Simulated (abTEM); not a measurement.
# Electron beams through TiO₂ along [001]

TiO₂, tetragonal, space group P4₂/mnm (No. 136); a = 4.648 Å and c = 2.972 Å. A parallel beam of 100 keV electrons enters along [001]; the intensities behind ever thicker crystals come from a multislice simulation (abTEM) with the atoms at rest. Each diffracted beam stands for itself alone; its equivalents by symmetry are as strong.

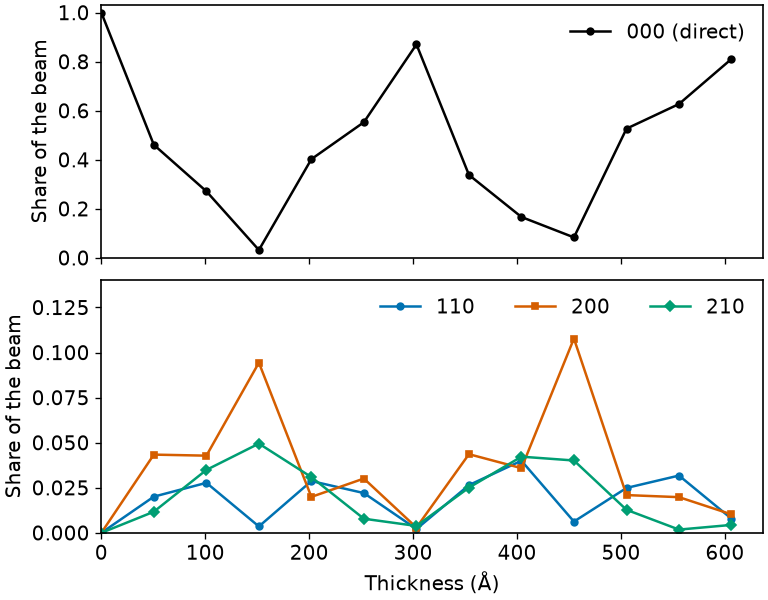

The direct beam falls to 3 % near 152 Å and is back at 87 % near 303 Å. Electrons scatter so strongly that those in the diffracted beams are scattered back again; in thick crystals intensity swings to and fro between the beams. The strongest diffracted beam, 200, reaches 10.8 % at 455 Å. The points lie 51 Å apart, so quicker swings would not show.

Measured cost: 8.1 s on 1 thread of Arm Neoverse V2, shared host (abTEM, diffraction pattern, TiO2).
